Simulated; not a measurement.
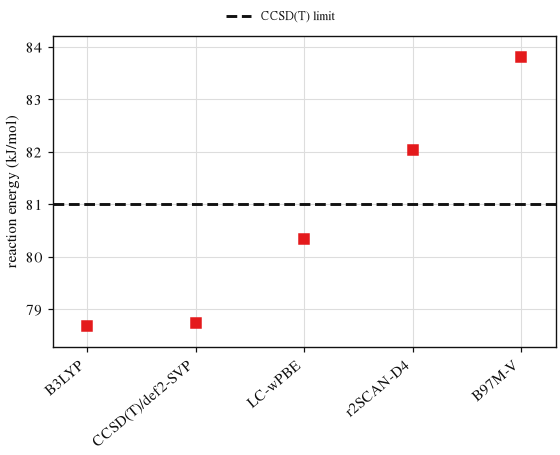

Electronic reaction energy of CH₃BF₂S (FBSCF) + CH₂ClF (FCCl) → CH₂BClF₂ (FBC(F)Cl) + CH₃FS (FCS) (SMILES in brackets) at several levels (functionals in def2-TZVPP unless a basis is named), isolated molecules at PBE0-D4 triple-zeta geometries, minima by their frequencies, no zero-point or thermal terms. The line is frozen-core CCSD(T) at the basis limit (MP2 extrapolated from triple and quadruple zeta, plus CCSD(T) less MP2 in a smaller set). No dispersion term is added to B3LYP and LC-wPBE. The distance of CCSD(T)/def2-SVP to the limit includes basis error.

> What range do the values span, the line included?

From 78.7 kJ/mol (B3LYP) to 83.8 kJ/mol (B97M-V).

> Give the values.

```tsv
level	kJ/mol	less CCSD(T) limit
B3LYP	78.7	−2.3
CCSD(T)/def2-SVP	78.7	−2.3
LC-wPBE	80.3	−0.7
r2SCAN-D4	82.0	1.0
B97M-V	83.8	2.8
CCSD(T) limit	81.0	0.0
```

Note: one conformer of each flexible molecule.
